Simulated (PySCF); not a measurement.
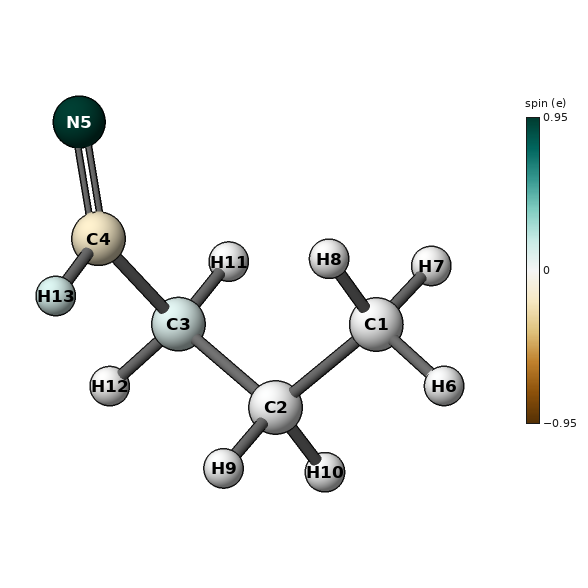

Atoms are coloured by their Mulliken spin populations. State: neutral, doublet. Computed geometry: GFN2-xTB optimisation. No frequency run is at hand to confirm it as a minimum. Level of theory: UKS B3LYP, pcH-1 on C H N, non-relativistic (PySCF 2.14.0).

**Which atom carries the largest spin population?**

N5 (0.94 e).

**Which atom has the lowest spin population?**

C4 (−0.17 e); a negative value comes from spin polarisation.

List the Mulliken spin populations.

```json
{"atom": "C1", "value (e)": "0.00"}
{"atom": "C2", "value (e)": "0.00"}
{"atom": "C3", "value (e)": "0.10"}
{"atom": "C4", "value (e)": "−0.17"}
{"atom": "N5", "value (e)": "0.94"}
{"atom": "H6", "value (e)": "0.00"}
{"atom": "H7", "value (e)": "0.00"}
{"atom": "H8", "value (e)": "0.00"}
{"atom": "H9", "value (e)": "0.00"}
{"atom": "H10", "value (e)": "0.00"}
{"atom": "H11", "value (e)": "0.00"}
{"atom": "H12", "value (e)": "0.00"}
{"atom": "H13", "value (e)": "0.13"}
```

Mulliken values depend strongly on the basis set.

Time and hardware: the PySCF run behind this (13 atoms in its input) took 50 s of wall time on one thread of Arm Neoverse N1, with a peak memory of 0.56 GiB. The host was shared with other jobs.
